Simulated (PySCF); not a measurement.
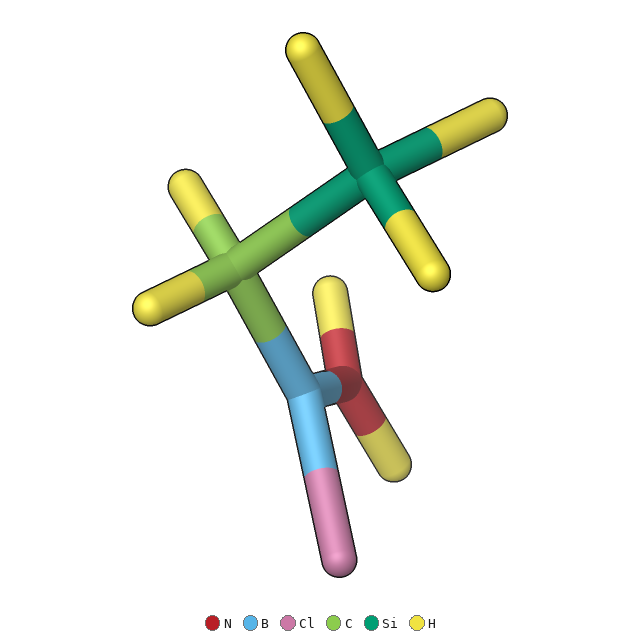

Computed geometry: PBE0-D3(BJ)/def2-SVP optimisation. No frequency run is at hand to confirm it as a minimum.

Draw it as a skeletal formula.

SMILES: NB(Cl)C[SiH3]

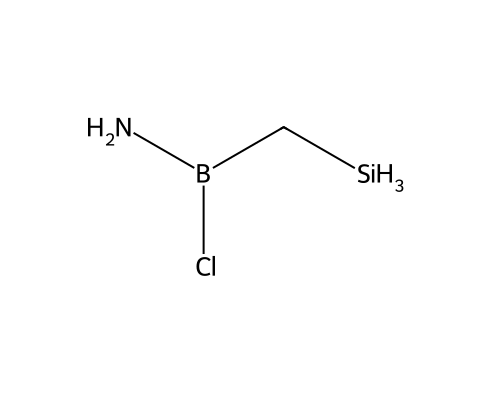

Run time: the PBE0-D3(BJ)/def2-SVP geometry optimisation behind this (12 atoms in its input) took 40 s of wall time on one thread of Arm Neoverse V1, with a peak memory of 0.47 GiB. The host was shared with other jobs.
